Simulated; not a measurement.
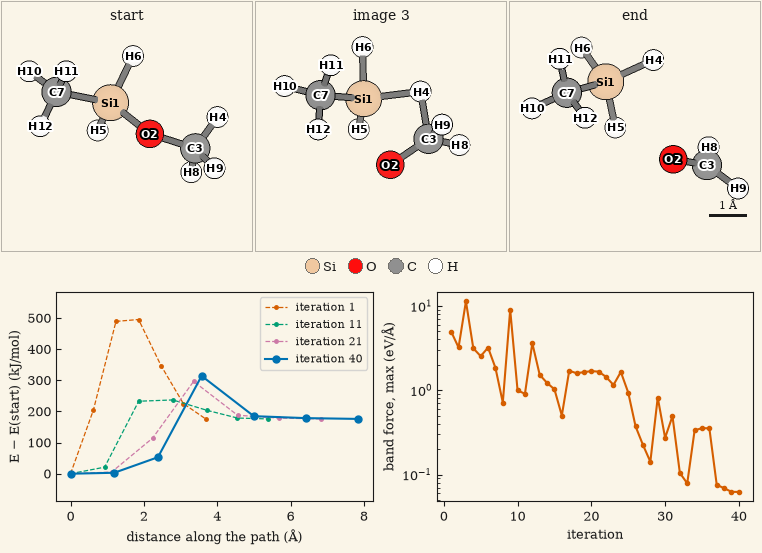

NEB run on C2H8OSi. Images are numbered from 0 (start) to 6 (end). The plot follows the band through its iterations. The picture is a ball-and-stick view, seen from a free direction.

The calculation used RKS PBE0-D4/def2-SVP.

Input file:
```yaml
crystal:
  periodic: [false, false, false]
  atoms:
    - {symbol: Si, position_ang: [-0.199841, 0.667384, 0.031814]}
    - {symbol: O, position_ang: [0.233281, -0.915916, 0.154636]}
    - {symbol: C, position_ang: [0.189024, -1.618784, 1.372153]}
    - {symbol: H, position_ang: [-0.827529, -1.650495, 1.782582]}
    - {symbol: H, position_ang: [0.651820, 1.495339, 0.936677]}
    - {symbol: H, position_ang: [-1.615023, 0.839533, 0.476018]}
    - {symbol: C, position_ang: [0.016109, 1.168990, -1.741048]}
    - {symbol: H, position_ang: [0.851542, -1.168914, 2.121431]}
    - {symbol: H, position_ang: [0.519377, -2.643307, 1.190956]}
    - {symbol: H, position_ang: [-0.256771, 2.218882, -1.875759]}
    - {symbol: H, position_ang: [-0.616689, 0.564607, -2.394452]}
    - {symbol: H, position_ang: [1.054499, 1.042683, -2.054907]}
basis:
  gaussian: {orbitals: def2-SVP}
hamiltonian: {xc: pbe0, dispersion: d4}
neb:
  images: 5
  climbing: true
  max_iterations: 40
  initial_path: idpp
  final_atoms:
    - {symbol: Si, position_ang: [-0.893874, 0.937727, 0.215589]}
    - {symbol: O, position_ang: [1.262319, -1.590228, 0.096308]}
    - {symbol: C, position_ang: [1.231229, -1.973391, 1.229427]}
    - {symbol: H, position_ang: [-1.561326, -0.362080, 0.500357]}
    - {symbol: H, position_ang: [0.224626, 1.103952, 1.184488]}
    - {symbol: H, position_ang: [-1.884026, 2.016947, 0.492495]}
    - {symbol: C, position_ang: [-0.295236, 1.033175, -1.550069]}
    - {symbol: H, position_ang: [0.611227, -1.473693, 1.999161]}
    - {symbol: H, position_ang: [1.821874, -2.848232, 1.565475]}
    - {symbol: H, position_ang: [0.185011, 1.994819, -1.744762]}
    - {symbol: H, position_ang: [-1.128702, 0.923365, -2.247775]}
    - {symbol: H, position_ang: [0.426678, 0.237638, -1.740593]}
```

Launched with:
```bash
dft run in.yaml --threads 4 --pin off --events-out ev --progress --plain --max-ram 9574MiB
```

> Did the band converge, and can the barrier be trusted?

The result isn't final. The band hadn't converged when the run stopped after 40 iterations. The largest component of the band force went from 5 to 0.062 eV/Å. The barrier read from it is provisional, though the highest image hardly moved in the last two iterations. The largest force component is 0.71 eV/Å at the start and 0.29 eV/Å at the end; unless such forces sit on atoms held in place, that end is no minimum, and the barrier measured from it can be far off. The first iteration put the highest image at 495.2 kJ/mol. The energy climbs by 314.1 kJ/mol to image 3 and then falls by 138.1 kJ/mol, so the end point sits at +176.0 kJ/mol.

The run took 3.9 min on 4 threads of Arm Neoverse V1, on a shared host.
